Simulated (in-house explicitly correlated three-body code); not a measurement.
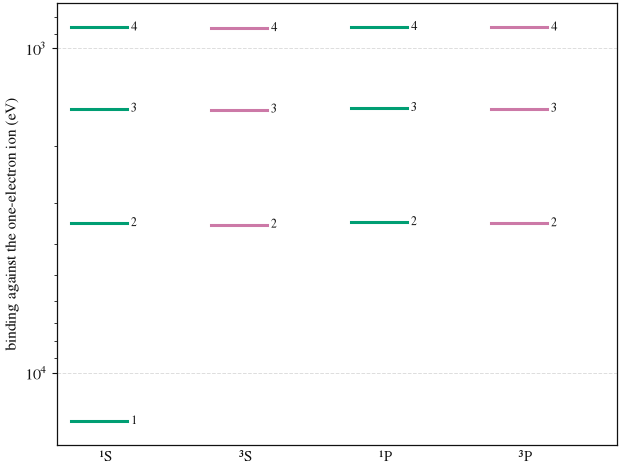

Two electrons around a point charge Z = 32.795. Computed variationally in 260 exponentially correlated functions with an in-house code, non-relativistic, converged to about 10⁻⁸ of the energy. The plot shows the bound S and P states that converged, by term and principal number n, on a logarithmic scale of binding.

> How do singlets and triplets lie?

The ground state is bound by 14.08 keV. The n = 2 states drawn run, from the deepest, 2 ³S (3492 eV), 2 ³P (3459 eV), 2 ¹S (3455 eV), 2 ¹P (3431 eV). Exchange puts 2 ³S below 2 ¹S by 37.4 eV and 2 ³P below 2 ¹P by 28.2 eV. Quantum defects n − (Z − 1)/√(2 E(binding)): 2 ³S 0.015, 2 ³P 0.006, 2 ¹S 0.005, 2 ¹P −0.002.

Run time: the run behind this took 70 s of wall time on one thread of Arm Neoverse N1. The host was shared, so the time is rough.
